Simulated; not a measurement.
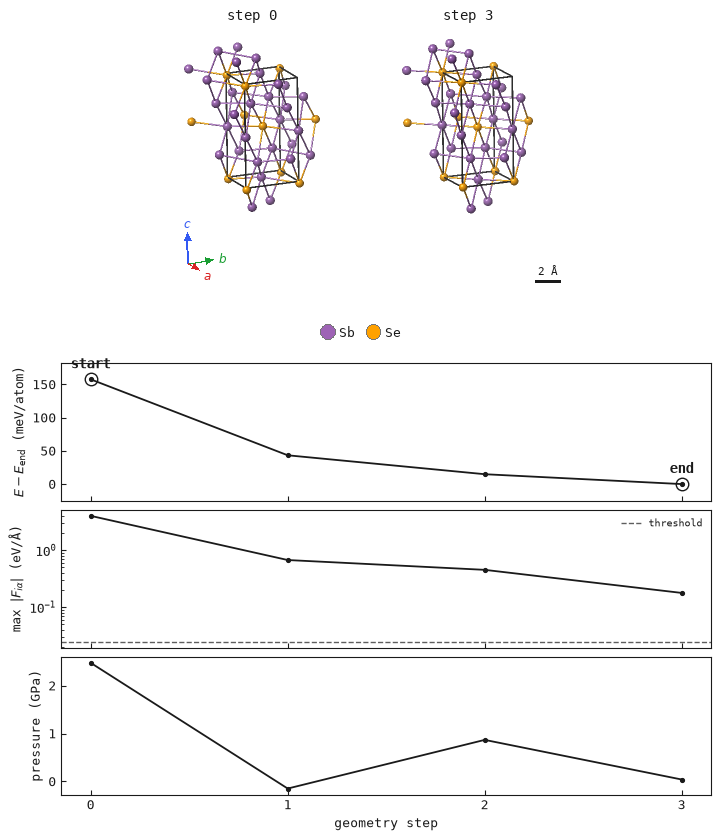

First and last geometry of a relaxation of crystalline Sb$_{3}$Se (a generated structure, set up in P1) (coarse preliminary run), with the history of the run. The picture is a ball-and-stick view of the cell of the calculation, seen slightly off an axis.

Level of theory: DFT PBE, scalar-relativistic, plane waves, PAW. Set-up: plane-wave cutoff 420 eV; k-point mesh 4 × 4 × 4; occupations gaussian; smearing width 0.2 eV; no spin polarisation; cell and atoms relaxed; force threshold 0.025 eV/Å; at most 60 steps.

**Read the history and describe the run.**

The run was cut off at its time limit before the relaxation converged, so the last structure is only a point on the way. Over 3 geometry steps the energy falls by 158 meV per atom. The largest force component goes from 4 to 0.18 eV/Å. The pressure goes from 2.48 to 0.04 GPa. The atom that moves furthest relative to the cell is a Sb atom (0.39 Å roughly along [0 −2 1]). By element the largest moves are Sb 0.39 Å, Se 0.36 Å. The drawn cell changes as follows: a 5.222 → 5.288 Å (+1.3 %), b 5.476 → 5.322 Å (−2.8 %), c 8.630 → 8.735 Å (+1.2 %), α 89.5° → 90.6°, β 92.7° → 90.8°; the volume changes by −0.3 %. Some distances before and after: Sb–Sb 2.518 → 2.995 Å, Sb–Se 2.755 → 3.088 Å, Sb–Se 3.285 → 2.977 Å, Sb–Sb 3.509 → 3.213 Å. Bond angles that change, for instance: Sb–Se–Sb 108.7° → 90.2°, Se–Sb–Se 159.1° → 177.5°, Sb–Sb–Se 76.5° → 91.6°. The space group stays P1 (No. 1).

Time and hardware: the PBE cell relaxation behind this (8 atoms in its input) was stopped at its time limit after 7 min of wall time on one thread of Arm Neoverse V1, with a peak memory of 0.75 GiB. The command was `dft run input.yaml --threads 1 --pin off --max-ram 2560MiB --backend cpu --events-out ev --progress --plain --runs-dir out`. The host was shared, and the program was a development build.
